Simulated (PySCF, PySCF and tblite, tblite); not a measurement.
# C₆H₁₁NO: a path driven as rotation about a bond, and NMR exchange, part 2 of 2

PySCF and tblite. Atoms count from 0.

## 9. Shieldings, saddle of leg 2: PBE0/pcSseg-1

What the job is given:

```
{"job": {"kind": "nmr", "xc": "PBE0", "basis": "pcSseg-1", "pop": false}, "charge": 0, "multiplicity": 1}
C      2.770642    -0.855603     0.241743
C      2.253474     0.249115    -0.276145
C      0.890094     0.841414    -0.313335
O      0.764220     1.914695    -0.890634
N     -0.182956     0.246135     0.269800
C     -0.185428    -1.031328     0.936760
C     -1.467930     0.913261     0.149511
C     -2.333287     0.294513    -0.944664
H      2.233876    -1.605323     0.790419
H      3.825159    -1.051087     0.121339
H      2.924640     0.916388    -0.806033
H      0.456053    -1.012873     1.821125
H      0.135858    -1.832712     0.267588
H     -1.200383    -1.250736     1.263043
H     -1.264963     1.957715    -0.094783
H     -1.978358     0.865358     1.116296
H     -1.824912     0.371598    -1.902258
H     -3.279684     0.824384    -1.009633
H     -2.536115    -0.754914    -0.740139
```

Log:

```text
coarse grid: 15488 points
cycle   1  E = -364.5284053518  dE =  1.122e+00  |g| = 8.733e-01  |ddm| = 3.806e+00
cycle   2  E = -363.9441966063  dE =  5.842e-01  |g| = 1.895e+00  |ddm| = 2.791e+00
cycle   3  E = -364.6738247674  dE = -7.296e-01  |g| = 2.266e-01  |ddm| = 2.252e+00
cycle   4  E = -364.6846804689  dE = -1.086e-02  |g| = 9.079e-02  |ddm| = 2.520e-01
cycle   5  E = -364.6863072823  dE = -1.627e-03  |g| = 3.219e-02  |ddm| = 7.699e-02
cycle   6  E = -364.6865369651  dE = -2.297e-04  |g| = 7.612e-03  |ddm| = 2.866e-02
cycle   7  E = -364.6865489664  dE = -1.200e-05  |g| = 2.702e-03  |ddm| = 6.717e-03
cycle   8  E = -364.6865504496  dE = -1.483e-06  |g| = 7.898e-04  |ddm| = 2.148e-03
final grid: 148544 points
cycle   9  E = -364.7438688787  dE = -3.227e-05  |g| = 1.310e-02  |ddm| = 3.300e-02
cycle  10  E = -364.7437781909  dE =  9.069e-05  |g| = 2.509e-02  |ddm| = 2.928e-02
cycle  11  E = -364.7439034303  dE = -1.252e-04  |g| = 3.400e-03  |ddm| = 2.177e-02
cycle  12  E = -364.7439058362  dE = -2.406e-06  |g| = 3.067e-04  |ddm| = 2.575e-03
cycle  13  E = -364.7439058532  dE = -1.702e-08  |g| = 1.356e-04  |ddm| = 4.162e-04
cycle  14  E = -364.7439058569  dE = -3.730e-09  |g| = 3.745e-05  |ddm| = 1.408e-04
cycle  15  E = -364.7439058572  dE = -2.694e-10  |g| = 1.225e-05  |ddm| = 3.576e-05
converged SCF energy = -364.7439058572

GIAO shielding tensors (ppm)
atom      isotropic    diamagn.    paramagn.     s11        s22        s33       span
  0 C       56.861     257.362    -200.500    -48.022     52.451    166.154    214.176
  1 C       40.836     251.075    -210.239    -61.938     56.128    128.319    190.257
  2 C       20.482     248.362    -227.880    -64.767     31.535     94.680    159.447
  3 O     -115.076     403.930    -519.006   -428.270   -211.034    294.075    722.345
  4 N      136.279     336.156    -199.876     25.794    162.896    220.147    194.353
  5 C      149.461     249.052     -99.591    131.032    139.886    177.466     46.435
  6 C      139.164     246.101    -106.937    115.787    131.019    170.686     54.899
  7 C      172.282     248.280     -75.998    153.444    175.991    187.411     33.967
  8 H       25.866      33.873      -8.006     23.683     24.014     29.901      6.218
  9 H       25.798      27.138      -1.340     24.539     24.830     28.026      3.486
 10 H       25.025      29.196      -4.171     22.023     23.856     29.196      7.173
 11 H       28.089      32.209      -4.120     24.312     26.096     33.859      9.547
 12 H       28.298      33.167      -4.870     25.086     26.057     33.750      8.664
 13 H       28.780      32.214      -3.434     24.032     28.815     33.494      9.462
 14 H       26.628      31.817      -5.189     22.174     26.907     30.804      8.630
 15 H       29.395      31.730      -2.335     24.037     29.132     35.018     10.981
 16 H       30.582      31.107      -0.524     26.332     29.380     36.035      9.703
 17 H       30.869      28.429       2.440     26.556     27.528     38.521     11.964
 18 H       30.570      31.150      -0.581     26.190     30.209     35.310      9.120
```

It took 25 s on 1 thread of Intel Xeon Platinum 8488C, shared host; peak memory 0.86 GiB.

In short: HOMO -6.86 eV, LUMO -1.00 eV; dipole 4.01 D.

## 10. Shieldings, end: PBE0/pcSseg-1

What the job is given:

```
{"job": {"kind": "nmr", "xc": "PBE0", "basis": "pcSseg-1", "pop": false}, "charge": 0, "multiplicity": 1}
C      2.598045    -0.891028    -0.178186
C      2.250884     0.309593     0.252573
C      0.931543     0.949798    -0.023579
O      0.887325     1.976183    -0.680237
N     -0.179568     0.351657     0.467512
C     -0.173783    -0.806408     1.324577
C     -1.477299     0.905433     0.134478
C     -2.235870     0.037354    -0.865319
H      1.899331    -1.539922    -0.680759
H      3.599096    -1.271668    -0.058758
H      2.975471     0.972393     0.706013
H      0.809507    -0.941935     1.769119
H     -0.437099    -1.714580     0.774902
H     -0.905450    -0.663719     2.123106
H     -1.295758     1.891694    -0.298239
H     -2.061010     1.020134     1.054305
H     -1.644881    -0.090680    -1.768867
H     -3.173487     0.518479    -1.129845
H     -2.456974    -0.942101    -0.447161
```

Log:

```text
coarse grid: 15488 points
cycle   1  E = -364.5357646770  dE =  1.124e+00  |g| = 8.664e-01  |ddm| = 3.760e+00
cycle   2  E = -363.9078517712  dE =  6.279e-01  |g| = 1.950e+00  |ddm| = 2.455e+00
cycle   3  E = -364.6761927342  dE = -7.683e-01  |g| = 2.400e-01  |ddm| = 1.965e+00
cycle   4  E = -364.6887005270  dE = -1.251e-02  |g| = 8.922e-02  |ddm| = 2.649e-01
cycle   5  E = -364.6902440814  dE = -1.544e-03  |g| = 3.375e-02  |ddm| = 7.690e-02
cycle   6  E = -364.6904950262  dE = -2.509e-04  |g| = 8.048e-03  |ddm| = 2.996e-02
cycle   7  E = -364.6905089390  dE = -1.391e-05  |g| = 2.655e-03  |ddm| = 6.921e-03
cycle   8  E = -364.6905104584  dE = -1.519e-06  |g| = 7.289e-04  |ddm| = 2.208e-03
final grid: 148544 points
cycle   9  E = -364.7475107302  dE = -3.135e-05  |g| = 1.277e-02  |ddm| = 3.017e-02
cycle  10  E = -364.7474309234  dE =  7.981e-05  |g| = 2.387e-02  |ddm| = 2.686e-02
cycle  11  E = -364.7475434176  dE = -1.125e-04  |g| = 3.420e-03  |ddm| = 1.971e-02
cycle  12  E = -364.7475458194  dE = -2.402e-06  |g| = 3.129e-04  |ddm| = 2.434e-03
cycle  13  E = -364.7475458364  dE = -1.698e-08  |g| = 1.487e-04  |ddm| = 4.175e-04
cycle  14  E = -364.7475458411  dE = -4.708e-09  |g| = 4.258e-05  |ddm| = 1.596e-04
cycle  15  E = -364.7475458415  dE = -3.818e-10  |g| = 1.534e-05  |ddm| = 3.964e-05
converged SCF energy = -364.7475458415

GIAO shielding tensors (ppm)
atom      isotropic    diamagn.    paramagn.     s11        s22        s33       span
  0 C       59.228     255.829    -196.601    -57.165     63.754    171.095    228.260
  1 C       44.272     259.714    -215.442    -72.176     58.338    146.654    218.830
  2 C       16.493     247.231    -230.738    -68.246     34.158     83.567    151.813
  3 O      -80.616     402.609    -483.226   -388.021   -189.182    335.353    723.374
  4 N      133.378     335.453    -202.074     13.675    169.573    216.887    203.212
  5 C      148.492     247.772     -99.280    123.659    142.809    179.009     55.350
  6 C      143.905     246.311    -102.405    114.482    146.037    171.196     56.714
  7 C      172.542     248.397     -75.855    154.000    176.590    187.036     33.036
  8 H       26.215      33.394      -7.178     22.191     25.701     30.754      8.563
  9 H       25.839      28.163      -2.324     23.025     25.850     28.641      5.616
 10 H       25.255      29.709      -4.454     24.052     24.561     27.152      3.099
 11 H       27.698      31.816      -4.118     22.782     28.895     31.418      8.636
 12 H       28.578      32.315      -3.737     24.815     26.600     34.320      9.504
 13 H       29.270      30.963      -1.693     25.073     27.300     35.437     10.363
 14 H       26.562      31.813      -5.251     21.469     27.292     30.925      9.456
 15 H       29.451      31.208      -1.757     24.092     28.957     35.303     11.211
 16 H       30.757      31.519      -0.762     26.732     29.114     36.424      9.692
 17 H       30.717      28.592       2.125     26.410     27.573     38.168     11.758
 18 H       30.280      31.040      -0.760     25.615     29.876     35.348      9.733
```

Wall time 26 s (1 thread of Intel Xeon Platinum 8488C, shared host); peak memory 0.89 GiB.

Key values: HOMO -6.95 eV, LUMO -0.48 eV; dipole 3.90 D.

## 11. Single-point energy, saddle of leg 1: PBE0/pcSseg-1

What the job is given:

```
{"job": {"kind": "sp", "xc": "PBE0", "basis": "pcSseg-1", "pop": false}, "charge": 0, "multiplicity": 1}
C      3.031204    -0.267803     0.520788
C      2.132169    -0.181919    -0.442357
C      0.896579     0.659302    -0.344611
O      0.903433     1.815808    -0.724376
N     -0.204061     0.068698     0.175092
C     -0.262711    -1.305731     0.600377
C     -1.425676     0.841219     0.296093
C     -2.403108     0.570107    -0.844143
H      2.879885     0.204443     1.477611
H      3.954619    -0.808962     0.394813
H      2.298992    -0.632062    -1.412682
H     -0.511551    -1.361009     1.664361
H      0.699026    -1.786607     0.438849
H     -1.027128    -1.847896     0.038233
H     -1.136453     1.894592     0.281130
H     -1.889322     0.608225     1.259691
H     -1.930730     0.798545    -1.796078
H     -3.281015     1.200280    -0.731857
H     -2.724154    -0.469229    -0.850934
```

Log:

```text
coarse grid: 15488 points
cycle   1  E = -364.5340026401  dE =  1.124e+00  |g| = 8.688e-01  |ddm| = 3.760e+00
cycle   2  E = -363.9313359287  dE =  6.027e-01  |g| = 1.929e+00  |ddm| = 2.473e+00
cycle   3  E = -364.6766162656  dE = -7.453e-01  |g| = 2.305e-01  |ddm| = 1.967e+00
cycle   4  E = -364.6881040958  dE = -1.149e-02  |g| = 8.429e-02  |ddm| = 2.503e-01
cycle   5  E = -364.6894905703  dE = -1.386e-03  |g| = 3.024e-02  |ddm| = 6.971e-02
cycle   6  E = -364.6896842474  dE = -1.937e-04  |g| = 7.287e-03  |ddm| = 2.578e-02
cycle   7  E = -364.6896948651  dE = -1.062e-05  |g| = 2.504e-03  |ddm| = 6.188e-03
cycle   8  E = -364.6896962427  dE = -1.378e-06  |g| = 6.941e-04  |ddm| = 2.132e-03
final grid: 148544 points
cycle   9  E = -364.7464843258  dE = -3.178e-05  |g| = 1.311e-02  |ddm| = 3.144e-02
cycle  10  E = -364.7463974480  dE =  8.688e-05  |g| = 2.486e-02  |ddm| = 2.808e-02
cycle  11  E = -364.7465188741  dE = -1.214e-04  |g| = 3.266e-03  |ddm| = 2.032e-02
cycle  12  E = -364.7465210891  dE = -2.215e-06  |g| = 2.801e-04  |ddm| = 2.306e-03
cycle  13  E = -364.7465211016  dE = -1.250e-08  |g| = 1.639e-04  |ddm| = 4.027e-04
cycle  14  E = -364.7465211077  dE = -6.103e-09  |g| = 4.557e-05  |ddm| = 1.714e-04
cycle  15  E = -364.7465211081  dE = -4.601e-10  |g| = 1.614e-05  |ddm| = 4.305e-05
converged SCF energy = -364.7465211081
```

Run time: 14 s. Hardware: 1 thread of Intel Xeon Platinum 8488C, shared host; peak memory 0.65 GiB.

In short: HOMO -6.92 eV, LUMO -0.05 eV; dipole 3.88 D.

Single-point energy, minimum 1: PBE0/pcSseg-1:

What the job is given:

```
{"job": {"kind": "sp", "xc": "PBE0", "basis": "pcSseg-1", "pop": false}, "charge": 0, "multiplicity": 1}
C      2.872593    -0.403792     0.678913
C      2.161249    -0.075558    -0.385765
C      0.871829     0.674856    -0.332164
O      0.797054     1.785263    -0.829886
N     -0.175070     0.095164     0.299635
C     -0.191344    -1.253396     0.806008
C     -1.412956     0.844236     0.418638
C     -2.386347     0.542346    -0.717324
H      2.509759    -0.234290     1.679663
H      3.852339    -0.844897     0.595879
H      2.557535    -0.201514    -1.384338
H     -0.171703    -1.257352     1.900588
H      0.668050    -1.807237     0.436384
H     -1.101406    -1.758884     0.477461
H     -1.150619     1.904372     0.393571
H     -1.864946     0.607447     1.386147
H     -1.927825     0.798839    -1.668627
H     -3.289854     1.133229    -0.595245
H     -2.661669    -0.510129    -0.732908
```

Log:

```text
coarse grid: 15488 points
cycle   1  E = -364.5355159837  dE =  1.122e+00  |g| = 8.667e-01  |ddm| = 3.763e+00
cycle   2  E = -363.9077824503  dE =  6.277e-01  |g| = 1.950e+00  |ddm| = 2.465e+00
cycle   3  E = -364.6763371509  dE = -7.686e-01  |g| = 2.386e-01  |ddm| = 1.975e+00
cycle   4  E = -364.6887374297  dE = -1.240e-02  |g| = 8.820e-02  |ddm| = 2.644e-01
cycle   5  E = -364.6902448016  dE = -1.507e-03  |g| = 3.364e-02  |ddm| = 7.556e-02
cycle   6  E = -364.6904923812  dE = -2.476e-04  |g| = 7.865e-03  |ddm| = 2.938e-02
cycle   7  E = -364.6905055769  dE = -1.320e-05  |g| = 2.655e-03  |ddm| = 6.941e-03
cycle   8  E = -364.6905071081  dE = -1.531e-06  |g| = 7.019e-04  |ddm| = 2.227e-03
final grid: 148544 points
cycle   9  E = -364.7478068836  dE = -3.309e-05  |g| = 1.322e-02  |ddm| = 3.461e-02
cycle  10  E = -364.7477189534  dE =  8.793e-05  |g| = 2.499e-02  |ddm| = 2.822e-02
cycle  11  E = -364.7478419671  dE = -1.230e-04  |g| = 3.394e-03  |ddm| = 2.053e-02
cycle  12  E = -364.7478443658  dE = -2.399e-06  |g| = 2.926e-04  |ddm| = 2.452e-03
cycle  13  E = -364.7478443802  dE = -1.436e-08  |g| = 1.502e-04  |ddm| = 3.982e-04
cycle  14  E = -364.7478443850  dE = -4.832e-09  |g| = 3.955e-05  |ddm| = 1.559e-04
cycle  15  E = -364.7478443853  dE = -3.220e-10  |g| = 1.546e-05  |ddm| = 3.906e-05
converged SCF energy = -364.7478443853
```

It took 13 s on 1 thread of Intel Xeon Platinum 8488C, shared host; peak memory 0.68 GiB.

Key values: HOMO -6.90 eV, LUMO -0.46 eV; dipole 3.87 D.

## 12. The path in numbers

What the job is given:

```
{"job": {"smiles": "C=CC(=O)N(C)CC", "charge": 0, "mult": 1, "motion": "rotation", "what": "diene or enone", "atoms": [1, 2], "drives": [{"terms": [["t", [0, 1, 2, 3], 0.25], ["t", [0, 1, 2, 4], 0.25], ["t", [10, 1, 2, 3], 0.25], ["t", [10, 1, 2, 4], 0.25]], "by": 180, "n": 12}], "study": "path", "level": {"kind": "nmr", "xc": "PBE0", "basis": "pcSseg-1"}, "fields": [90, 250, 400], "first": 4, "seed": 45, "kind": "path"}, "charge": 0, "multiplicity": 1}
C      3.317093     0.037727     0.258465
C      2.083398    -0.360174    -0.009096
C      0.933460     0.568532     0.162802
O      1.069883     1.777341     0.073317
N     -0.272411    -0.003569     0.417467
C     -0.460790    -1.420304     0.619366
C     -1.451127     0.837072     0.473512
C     -2.362059     0.625368    -0.732507
H      3.495665     1.030215     0.638309
H      4.174634    -0.597760     0.114052
H      1.883042    -1.344557    -0.404997
H     -1.412405    -1.576476     1.125743
H      0.329464    -1.829935     1.249259
H     -0.482022    -1.969648    -0.327492
H     -1.096599     1.869684     0.493621
H     -1.996224     0.630385     1.401154
H     -1.819110     0.838291    -1.650003
H     -3.215248     1.295285    -0.670599
H     -2.728449    -0.398227    -0.772097
```

Log:

```text
stationary points (kcal/mol above the start)
  n  kind          group   xTB      DFT    lowest mode
  0  minimum      C1       0.00     0.00      39.0
  1  saddle       C1       0.92     2.47     -53.1
  2  intermediate C1       0.76     1.52      56.8
  3  saddle       C1       4.38     4.03    -138.1
  4  minimum      C1       0.57     1.69      49.3

GFN2-xTB energies: T/K, barrier G, reaction G (kcal/mol), k forward, k back (1/s)
 150.00     4.92     0.46   2.15e+05   9.93e+05
 200.00     5.07     0.45    1.2e+07   3.68e+07
 250.00     5.25     0.43   1.35e+08   3.24e+08
 298.15     5.43     0.42   6.54e+08   1.33e+09
 350.00     5.63     0.40   2.22e+09   3.97e+09
 400.00     5.84     0.39   5.36e+09   8.74e+09
 500.00     6.28     0.36   1.86e+10   2.67e+10

PBE0/pcSseg-1 + D3(BJ) energies: T/K, barrier G, reaction G (kcal/mol), k forward, k back (1/s)
 150.00     4.57     1.57   6.85e+05   1.31e+08
 200.00     4.73     1.56   2.85e+07   1.43e+09
 250.00     4.90     1.54    2.7e+08   6.04e+09
 298.15     5.08     1.53   1.16e+09   1.54e+10
 350.00     5.29     1.52   3.58e+09   3.17e+10
 400.00     5.50     1.50   8.08e+09   5.34e+10
 500.00     5.93     1.47   2.54e+10   1.11e+11
```

Barriers by level (kcal/mol; entropies in cal/(mol K)). Zero-point and thermal terms come from xTB in every row. ΔG‡ leaves symmetry out; the rate counts one path and all 2 saddles; effective ΔG‡, where given, is the barrier that would give that rate by Eyring's equation alone:

```csv
level,ΔE‡,with zero-point,ΔH‡,ΔS‡,ΔG‡ (298 K),ΔE of reaction,k at 298 K (1/s),effective ΔG‡
GFN2-xTB,4.38,4.65,4.00,-4.8,5.43,0.57,6.5e+08,5.43
PBE0/pcSseg-1 + D3(BJ),4.03,4.31,3.66,-4.8,5.08,1.68,1.2e+09,5.09
```

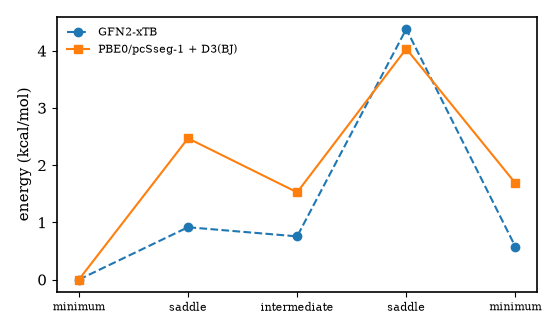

The xTB stationary points, at both levels.

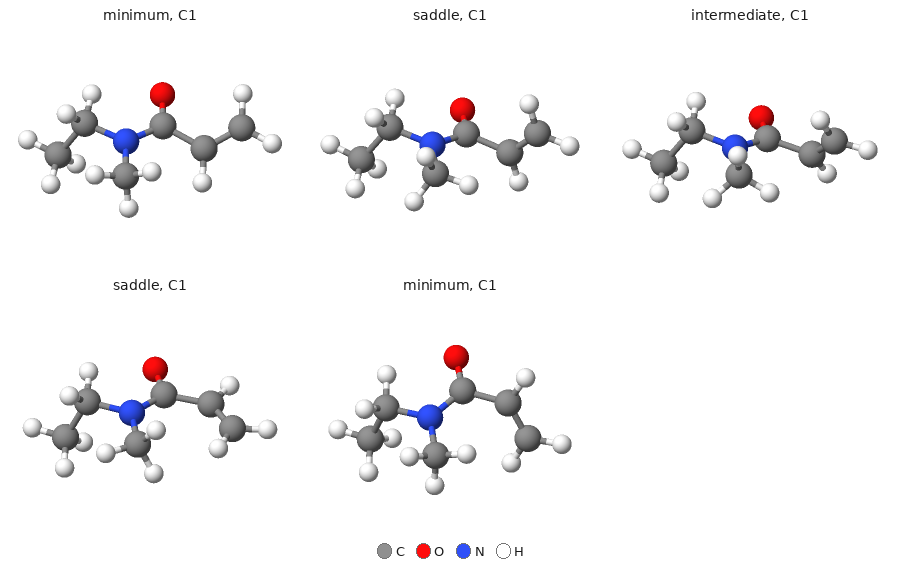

The stationary points in order.

Sites that the driver pairs across this motion, and where their lines would merge (no couplings; faster rotations or exchange between molecules can average them sooner):

```csv
nucleus,sites: shielding (ppm),proton frequency (MHz),spread (Hz),coalescence (K),lines at 298 K
¹⁷O,O3: -63.0; O3 (end): -80.6,400,954,not given,–
¹³C,C0: 50.3; C0 (end): 59.2,400,895,not given,–
¹³C,C1: 49.8; C1 (end): 44.3,400,555,not given,–
¹H,H8: 24.99; H8 (end): 26.21,400,491,not given,–
¹⁵N,N4: 139.4; N4 (end): 133.4,400,243,not given,–
¹³C,C2: 18.7; C2 (end): 16.5,400,217,not given,–
¹³C,C5: 150.5; C5 (end): 148.5,400,200,not given,–
¹³C,C6: 142.3; C6 (end): 143.9,400,163,not given,–
```

A dash: the driver gave no coalescence for this row (it judged the minor form too scarce).

Rows that set an atom against itself at the end compare its shielding in the two forms.

Lines of quadrupolar nuclei are broad, so their coalescence could hardly be seen.

## 13. What came out

What follows sums up all 2 parts.

| quantity | value |
| --- | --- |
| barrier (PBE0/pcSseg-1 + D3(BJ)) | ΔE‡ 4.0, ΔG‡(298 K) 5.1 kcal/mol |
| barrier (GFN2-xTB) | ΔE‡ 4.4 kcal/mol |
| rate at 298 K | 1.2e+09 s⁻¹ |
| end of the path | 1.7 kcal/mol from the start |

The barrier is 4.0 kcal/mol at the DFT level (xTB: 4.4); with thermal terms and the count of paths the DFT value gives a rate of 1.2e+09 s⁻¹ at 298 K. An error of 1.4 kcal/mol changes that rate tenfold.
